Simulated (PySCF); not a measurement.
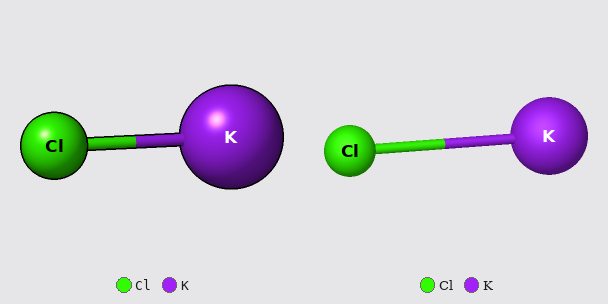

Both panels show the same species.

The computed structure is the end point of a PBE0-D3(BJ)/def2-SVP optimisation. No frequency run is at hand to confirm it as a minimum.

Identify the structure.

It has 2 atoms: 1 potassium and 1 chlorine (KCl). As SMILES it reads `[Cl][K]`. The point group is C∞v.

Cost: the PBE0-D3(BJ)/def2-SVP geometry optimisation behind this (2 atoms in its input) took 3.7 s of wall time on one thread (processor not recorded).
